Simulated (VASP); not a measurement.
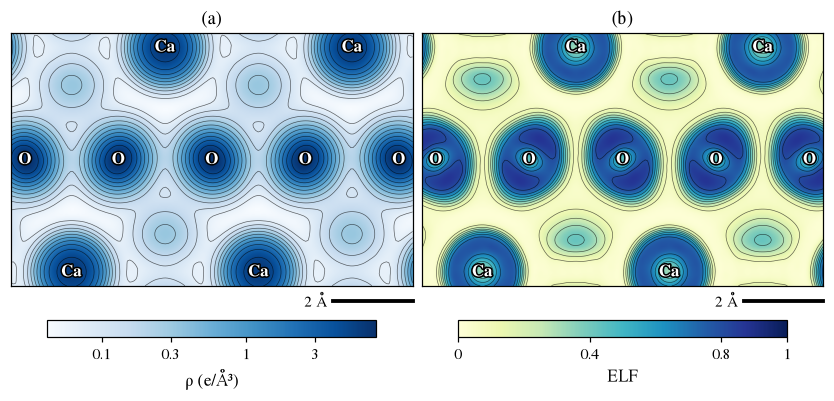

*CaO5. (a) valence electron density; (b) ELF on the (101̄) plane of the conventional cell.*

Space group P6/mmm; a cell that goes back to a database of computed crystals (as listed there, or changed since), not necessarily the ambient phase; a generated structure, not necessarily the stable one; computed pressure about −16 GPa in this cell.

The calculation used Kohn-Sham DFT of a periodic cell, PBE, VASP PAW PBE potentials, recommended in VASP 6.6.1.

```cif
data_structure
_symmetry_space_group_name_H-M 'P 1'
_symmetry_Int_Tables_number 1
_cell_length_a 4.7234
_cell_length_b 4.7234
_cell_length_c 3.9394
_cell_angle_alpha 90.000
_cell_angle_beta 90.000
_cell_angle_gamma 120.000
_cell_volume 76.12
loop_
_atom_site_label
_atom_site_type_symbol
_atom_site_fract_x
_atom_site_fract_y
_atom_site_fract_z
_atom_site_occupancy
Ca1 Ca 0.00000 0.00000 0.00000 1
O1 O 0.33333 0.66667 0.00000 1
O2 O 0.66667 0.33333 0.00000 1
O3 O 0.50000 0.00000 0.50000 1
O4 O 0.50000 0.50000 0.50000 1
O5 O 0.00000 0.50000 0.50000 1
```

Describe what can be read from this map.

- The section cuts through Ca and O sites.
- Atoms just off the plane (O, 0.9 Å away) can leave unmarked features too.
- Ca–O (3.08 Å): ρ at the midpoint is about 0.05 e/Å³; the ELF is about 0 at the midpoint: a largely ionic contact.
- Between the atoms the lowest density in this plane is 0.04 e/Å³.
- The features right at Ca lie inside the PAW spheres, where the map follows smoothed inner orbitals and isn't to be read closely.

Time and hardware: the PBE single point behind this (6 atoms in its input) took 26 s on one MPI rank of Intel Xeon Platinum 8559C (Emerald Rapids). The command was `mpirun -np 1 vasp_std > vasp.out`. The host was shared with other jobs, which can slow a run.
